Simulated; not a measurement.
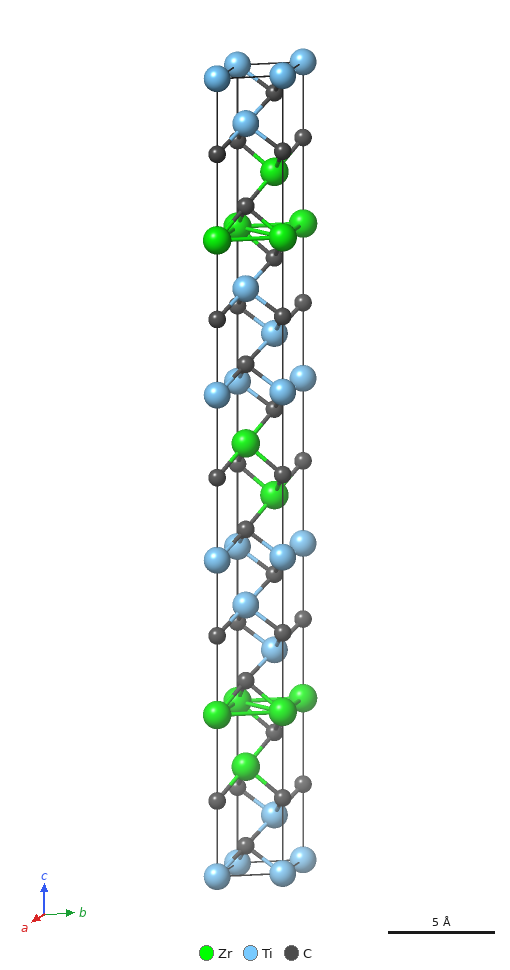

Drawn in the ball-and-stick manner and seen slightly off an axis. The outline marks the conventional unit cell.

Zr2Ti3C5, space group R-3m (No. 166), a = 3.184 Å, b = 3.184 Å, c = 38.760 Å, α = 90.00°, β = 90.00°, γ = 120.00°. The structure was taken from a structure type filled with these elements by a generator (whether the compound takes this form wasn't checked). Earlier steps of the study, as a rule a relaxation of our own, may have changed the cell and positions, so they can lie some per cent off the listed ones. It was run through an electronic-structure code as a DFT input.

This one geometry was computed with an electronic-structure code (DFT, plane waves, PAW) at three levels of theory: r2SCAN, LDA and PBE.

Which level gives the highest pressure at this volume, and what does that say about its equilibrium volume?

Highest: r2SCAN (-0.3 GPa) and PBE (0.0 GPa), which points to the largest equilibrium volume. Lowest, with the smallest volume: LDA (-11.3 GPa). Levels within 0.5 GPa of each other can't be told apart.

How does the band gap change with the level of theory?

All levels give a metal.

Collect the results in a table.

| level | cutoff (eV) | k-mesh of the run's cell | gap (eV) | pressure (GPa) |
| --- | --- | --- | --- | --- |
| r2SCAN | 500 | 12×12×12 | metal | -0.3 |
| LDA | 420 | 12×12×12 | metal | -11.3 |
| PBE | 420 | 12×12×12 | metal | 0.0 |

Gaps are taken on the k-mesh, the band path or extra points of each run.

Wall time of the runs with 10 atoms in the input: LDA single point, 2.4 min; PBE single point, 2.5 min; r2SCAN single point, 3.7 min. They ran on 4 threads of Intel Xeon at 2.5 GHz (Skylake/Cascade Lake). Launch command: `dft run input.yaml --threads 4 --pin off --max-ram 8192MiB --backend cpu --events-out ev --progress --plain --runs-dir out`. Each time covers all that its run computed. The hosts were shared with other jobs. The program was a development build.
